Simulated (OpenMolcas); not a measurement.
# A workflow on [BH3]− (SMILES [BH3-])

Aim: the energy (ROHF/STO-3G), then a single-point energy (CASSCF(3,3)/STO-3G), then a single-point energy (CASPT2(3,3)/STO-3G), then the energy (SC-NEVPT2(3,3)/STO-3G), then the energy (MRCI(3,3)/STO-3G) of [BH3]−. 

The calculation is run with OpenMolcas 26.06.

1 further run of the same task is left out (set aside as unsound or not needed).

## 1. The molecule

The species is [BH3]− (4 atoms), meant as a doublet with charge -1. SMILES: `[BH3-]`. The B1–H3 distance was set to 1.567 Å, away from the relaxed value.

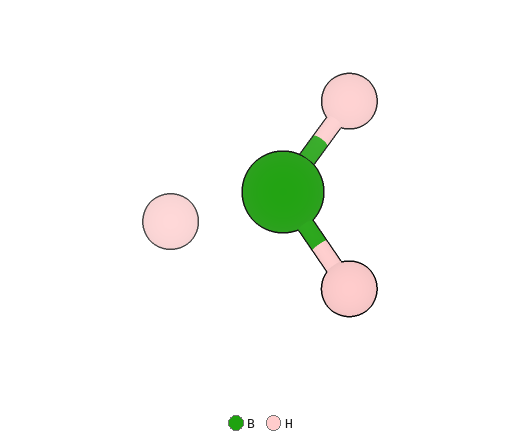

Viewed from a chosen angle; boron green, hydrogen pink.

## 2. The energy at ROHF/STO-3G (run 1)

The input, step1.inp:

```
* BH3 Hartree-Fock
&GATEWAY
BASLIB=$CurrDir
BASISSET
B.STO-3G....
B1 0.257854 0.243631 -0.321855 angstrom
End of Basis
BASISSET
H.STO-3G....
H2 1.024504 0.733521 0.540435 angstrom
H3 -0.279230 -1.161080 0.118390 angstrom
H4 -0.680846 1.026821 -0.601135 angstrom
End of Basis
&SEWARD
&SCF
UHF
CHARGE=-1
SPIN=2
SCRAMBLE=0.25
PRORBITALS=1 1
&RASSCF
FILEORB=$Project.UnaOrb
SPIN=2
NACTEL=1 0 0
INACTIVE=4
RAS2=1
OUTORBITALS=Canonical
ORBLISTING=Nothing
```

The basis set STO-3G is read from a file made from the Basis Set Exchange's data (not shown).

Run with:

```bash
export MOLCAS_MEM=1860
pymolcas step1.inp > step1.log
```

The log of the run:

```text
--- Start Module: gateway ---
[...]
--- Stop Module: gateway /rc=_RC_ALL_IS_WELL_ ---
[...]
      Basis functions            8
[...]
--- Start Module: scf ---
[...]
       Convergence after  14 Iterations
[...]
::    Total SCF energy                                -25.8178199139
[...]
      Total spin, S                                     0.5062886884
[...]
--- Stop Module: scf /rc=_RC_ALL_IS_WELL_ ---
--- Start Module: rasscf ---
[...]
      Number of active orbitals                  1
[...]
      Spin quantum number                      0.5
[...]
      Active orbitals                            1
[...]
      Number of CSFs                             1
[...]
      Number of root(s) required                 1
[...]
      Convergence after  6 iterations
[...]
      printout of CI-coefficients larger than  0.05 for root  1
      energy=     -25.816200
      conf/sym  1     Coeff  Weight
             1  u   1.00000 1.00000
      Natural orbitals and occupation numbers for root  1
      sym 1:   1.000000
      ************************************************************************************************************************
      *                                                    Final results                                                     *
[...]
::    RASSCF root number  1 Total energy:    -25.81620034
[...]
      Total electronic charge=    9.000000
      Total            charge=   -1.000000
[...]
      Dipole Moment (debye):
      Origin of the operator (angstrom)=    0.2069    0.2342   -0.2484
                   X=  5.2042E-01               Y=  7.6498E-01               Z= -5.7745E-01           Total=  1.0906E+00
      Center of Charge (angstrom)
[...]
--- Stop Module: rasscf /rc=_RC_ALL_IS_WELL_ ---
[...]
```

Wall time 1.5 s (1 thread of Intel Xeon 6975P-C (Granite Rapids), shared host); peak memory 0.37 GiB.

## 3. A single-point energy at CASSCF(3,3)/STO-3G (run 2)

The input, step2.input:

```
&GATEWAY
 BasLib = $CurrDir
 BasisSet
 B.STO-3G....
 B1 0.257854 0.243631 -0.321855 angstrom
 End of Basis
 BasisSet
 H.STO-3G....
 H2 1.024504 0.733521 0.540435 angstrom
 H3 -0.279230 -1.161080 0.118390 angstrom
 H4 -0.680846 1.026821 -0.601135 angstrom
 End of Basis

&SEWARD

&RASSCF
 FileOrb = $CurrDir/step1.RasOrb
 Spin = 2
 Nactel = 3 0 0
 Inactive = 3
 Ras2 = 3
 OrbListing = Nothing
 OrbAppear = Compact
```

The basis set STO-3G is read from a file made from the Basis Set Exchange's data (not shown).

Run with:

```bash
export MOLCAS_MEM=1860
pymolcas step2.input > step2.log
```

The log of the run:

```text
--- Start Module: gateway ---
[...]
--- Stop Module: gateway /rc=_RC_ALL_IS_WELL_ ---
--- Start Module: seward ---
[...]
      Basis functions            8
--- Stop Module: seward /rc=_RC_ALL_IS_WELL_ ---
--- Start Module: rasscf ---
[...]
      Number of active orbitals                  3
[...]
      Spin quantum number                      0.5
[...]
      Active orbitals                            3
[...]
      Number of CSFs                             8
[...]
      Number of root(s) required                 1
[...]
      Convergence after  9 iterations
[...]
      printout of CI-coefficients larger than  0.05 for root  1
      energy=     -25.841109
      conf/sym  111     Coeff  Weight
             1  2u0   0.98737 0.97490
             8  0u2   0.14207 0.02018
      Natural orbitals and occupation numbers for root  1
      sym 1:   1.953660   1.000295   0.046045
      ************************************************************************************************************************
      *                                                    Final results                                                     *
[...]
::    RASSCF root number  1 Total energy:    -25.84110873
[...]
      Total electronic charge=    9.000000
      Total            charge=   -1.000000
[...]
      Dipole Moment (debye):
      Origin of the operator (angstrom)=    0.2069    0.2342   -0.2484
                   X=  4.1589E-01               Y=  4.1646E-01               Z= -5.1112E-01           Total=  7.7952E-01
      Center of Charge (angstrom)
[...]
--- Stop Module: rasscf /rc=_RC_ALL_IS_WELL_ ---
[...]
```

Run time: 1.1 s. Hardware: 1 thread of Intel Xeon 6975P-C (Granite Rapids), shared host; peak memory 0.37 GiB.

## 4. A single-point energy at CASPT2(3,3)/STO-3G (run 3)

The input, step3.input:

```
* BH3 CASPT2
&GATEWAY
BasLib = $CurrDir
BasisSet
B.STO-3G....
B1 0.257854 0.243631 -0.321855 angstrom
End of Basis
BasisSet
H.STO-3G....
H2 1.024504 0.733521 0.540435 angstrom
H3 -0.279230 -1.161080 0.118390 angstrom
H4 -0.680846 1.026821 -0.601135 angstrom
End of Basis
&SEWARD
&RASSCF
FileOrb = $CurrDir/step2.RasOrb
Spin = 2
Nactel = 3 0 0
Inactive = 3
Ras2 = 3
OrbListing = Nothing
OrbAppear = Compact
&CASPT2
Imaginary = 0.1
Frozen = 1
```

The basis set STO-3G is read from a file made from the Basis Set Exchange's data (not shown).

Run with:

```bash
export MOLCAS_MEM=1860
pymolcas step3.input > step3.log
```

The log of the run:

```text
--- Start Module: gateway ---
[...]
--- Stop Module: gateway /rc=_RC_ALL_IS_WELL_ ---
[...]
      Basis functions            8
[...]
--- Start Module: rasscf ---
[...]
      Number of active orbitals                  3
[...]
      Spin quantum number                      0.5
[...]
      Active orbitals                            3
[...]
      Number of CSFs                             8
[...]
      Number of root(s) required                 1
[...]
      Convergence after  4 iterations
[...]
      printout of CI-coefficients larger than  0.05 for root  1
      energy=     -25.841109
      conf/sym  111     Coeff  Weight
             1  2u0   0.98737 0.97490
             8  0u2   0.14207 0.02018
      Natural orbitals and occupation numbers for root  1
      sym 1:   1.953660   1.000295   0.046045
      ************************************************************************************************************************
      *                                                    Final results                                                     *
[...]
::    RASSCF root number  1 Total energy:    -25.84110873
[...]
      Total electronic charge=    9.000000
      Total            charge=   -1.000000
[...]
      Dipole Moment (debye):
      Origin of the operator (angstrom)=    0.2069    0.2342   -0.2484
                   X=  4.1589E-01               Y=  4.1646E-01               Z= -5.1112E-01           Total=  7.7952E-01
      Center of Charge (angstrom)
[...]
--- Stop Module: rasscf /rc=_RC_ALL_IS_WELL_ ---
--- Start Module: caspt2 ---
[...]
      E2 (Variational):          -0.0254760467
      Total energy:             -25.8665847770
[...]
      Reference weight:           0.98900
[...]
::    CASPT2 Root  1     Total energy:    -25.86658478
[...]
--- Stop Module: caspt2 /rc=_RC_ALL_IS_WELL_ ---
[...]
```

Wall time 1.1 s (1 thread of Intel Xeon 6975P-C (Granite Rapids), shared host); peak memory 0.37 GiB.

## 5. A single-point energy at SC-NEVPT2(3,3)/STO-3G (run 4)

The input, step4.input:

```
* BH3 NEVPT2
&GATEWAY
BasLib=$CurrDir
BasisSet
B.STO-3G....
B1 0.257854 0.243631 -0.321855 angstrom
End of Basis
BasisSet
H.STO-3G....
H2 1.024504 0.733521 0.540435 angstrom
H3 -0.279230 -1.161080 0.118390 angstrom
H4 -0.680846 1.026821 -0.601135 angstrom
End of Basis
&SEWARD
&RASSCF
FileOrb=$CurrDir/step2.RasOrb
Spin=2
Nactel=3 0 0
Inactive=3
Ras2=3
OrbListing=Nothing
OrbAppear=Compact
&CASPT2
SC-NEVPT2
Frozen=1
```

The basis set STO-3G is read from a file made from the Basis Set Exchange's data (not shown).

Run with:

```bash
export MOLCAS_MEM=1860
pymolcas step4.input > step4.log
```

The log of the run:

```text
--- Start Module: gateway ---
[...]
--- Stop Module: gateway /rc=_RC_ALL_IS_WELL_ ---
[...]
      Basis functions            8
[...]
--- Start Module: rasscf ---
[...]
      Number of active orbitals                  3
[...]
      Spin quantum number                      0.5
[...]
      Active orbitals                            3
[...]
      Number of CSFs                             8
[...]
      Number of root(s) required                 1
[...]
      Convergence after  4 iterations
[...]
      printout of CI-coefficients larger than  0.05 for root  1
      energy=     -25.841109
      conf/sym  111     Coeff  Weight
             1  2u0   0.98737 0.97490
             8  0u2   0.14207 0.02018
      Natural orbitals and occupation numbers for root  1
      sym 1:   1.953660   1.000295   0.046045
      ************************************************************************************************************************
      *                                                    Final results                                                     *
[...]
::    RASSCF root number  1 Total energy:    -25.84110873
[...]
      Total electronic charge=    9.000000
      Total            charge=   -1.000000
[...]
      Dipole Moment (debye):
      Origin of the operator (angstrom)=    0.2069    0.2342   -0.2484
                   X=  4.1589E-01               Y=  4.1646E-01               Z= -5.1112E-01           Total=  7.7952E-01
      Center of Charge (angstrom)
[...]
--- Stop Module: rasscf /rc=_RC_ALL_IS_WELL_ ---
--- Start Module: caspt2 ---
[...]
      E2 (Variational):          -0.0257902600
[...]
      E2 (Variational):          -0.0256765436
      Total energy:             -25.8667852738
[...]
      Reference weight:           0.98870
[...]
::    SC-NEVPT2 Root  1     Total energy:    -25.86678527
[...]
--- Stop Module: caspt2 /rc=_RC_ALL_IS_WELL_ ---
[...]
```

Wall time 1.1 s (1 thread of Intel Xeon 6975P-C (Granite Rapids), shared host); peak memory 0.37 GiB.

## 6. A single-point energy at MRCI(3,3)/STO-3G (run 5)

The input, step5.input:

```
* BH3 MRCI
&GATEWAY
BasLib
$CurrDir
BasisSet
B.STO-3G....
B1 0.257854 0.243631 -0.321855 angstrom
End of Basis
BasisSet
H.STO-3G....
H2 1.024504 0.733521 0.540435 angstrom
H3 -0.279230 -1.161080 0.118390 angstrom
H4 -0.680846 1.026821 -0.601135 angstrom
End of Basis
&SEWARD
&RASSCF
FileOrb
$CurrDir/step2.RasOrb
Spin
2
Nactel
3 0 0
Inactive
3
Ras2
3
OrbListing
Nothing
OrbAppear
Compact
&MOTRA
LumOrb
Frozen
1
&GUGA
Electrons
7
Spin
2
Inactive
2
Active
3
CIAll
1
&MRCI
SDCI
```

The basis set STO-3G is read from a file made from the Basis Set Exchange's data (not shown).

Run with:

```bash
export MOLCAS_MEM=1860
pymolcas step5.input > step5.log
```

The log of the run:

```text
--- Start Module: gateway ---
[...]
--- Stop Module: gateway /rc=_RC_ALL_IS_WELL_ ---
[...]
      Basis functions            8
[...]
      Number of active orbitals                  3
[...]
      Spin quantum number                      0.5
[...]
      Active orbitals                            3
[...]
      Number of CSFs                             8
[...]
      Number of root(s) required                 1
[...]
      Convergence after  4 iterations
[...]
      printout of CI-coefficients larger than  0.05 for root  1
      energy=     -25.841109
      conf/sym  111     Coeff  Weight
             1  2u0   0.98737 0.97490
             8  0u2   0.14207 0.02018
      Natural orbitals and occupation numbers for root  1
      sym 1:   1.953660   1.000295   0.046045
      ************************************************************************************************************************
      *                                                    Final results                                                     *
[...]
::    RASSCF root number  1 Total energy:    -25.84110873
[...]
      Dipole Moment (debye):
      Origin of the operator (angstrom)=    0.2069    0.2342   -0.2484
                   X=  4.1589E-01               Y=  4.1646E-01               Z= -5.1112E-01           Total=  7.7952E-01
      Center of Charge (angstrom)
[...]
--- Start Module: guga ---
[...]
--- Stop Module: guga /rc=_RC_ALL_IS_WELL_ ---
[...]
       (But an ACPF correction will be computed)
       USE THE DEFAULT ACPF G-VALUE GFAC=  0.28571428571428570
[...]
                      CI ENERGY:   -25.87935094
[...]
                ACPF CORRECTION:    -0.00073014
[...]
      Total electronic charge=    9.000000
      Total            charge=   -1.000000
[...]
     ACPF CORRECTION:     -0.00073014
[...]
  CI State   1     Total energy:    -25.87935094     QDav:     -0.00103006     QACPF:     -0.00073014
[...]
```

Wall time 1.2 s (1 thread of Intel Xeon 6975P-C (Granite Rapids), shared host); peak memory 0.37 GiB.

## 7. What came out

```
                                  quantity         value
          run 1, ROHF/STO-3G: total energy  -25.81620 Eh
   run 2, CASSCF(3,3)/STO-3G: total energy  -25.84111 Eh
   run 3, CASPT2(3,3)/STO-3G: total energy  -25.86658 Eh
run 4, SC-NEVPT2(3,3)/STO-3G: total energy  -25.86679 Eh
     run 5, MRCI(3,3)/STO-3G: total energy  -25.87935 Eh
```
